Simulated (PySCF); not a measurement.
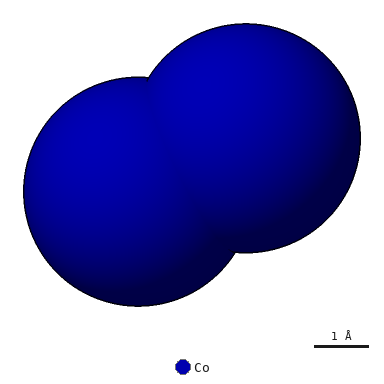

A diatomic species, drawn at its r2SCAN/def2-TZVPP bond length. Charge 0, singlet. Program: PySCF 2.14.0; Co def2-TZVPP; non-relativistic.

Give the equilibrium distance, the harmonic wavenumber and the dissociation energy to ground-configuration atoms with B3LYP/def2-TZVPP; LC-wPBE/def2-TZVPP; LDA/def2-TZVPP; M06-L/def2-TZVPP; PBE/def2-TZVPP; PBE0/def2-TZVPP; PBEsol/def2-TZVPP; r2SCAN/def2-TZVPP.

The species is Co₂.

```csv
level,r_e (Å),ω_e (cm⁻¹),D_e (eV)
B3LYP/def2-TZVPP,2.368,223,1.72
LC-wPBE/def2-TZVPP,2.360,233,2.53
LDA/def2-TZVPP,2.145,271,3.90
M06-L/def2-TZVPP,2.318,239,2.02
PBE/def2-TZVPP,2.277,242,3.07
PBE0/def2-TZVPP,2.372,223,1.67
PBEsol/def2-TZVPP,2.222,256,3.40
r2SCAN/def2-TZVPP,2.289,246,2.24
```

The determinant isn't a pure spin state (⟨S²⟩ up to 2.13).
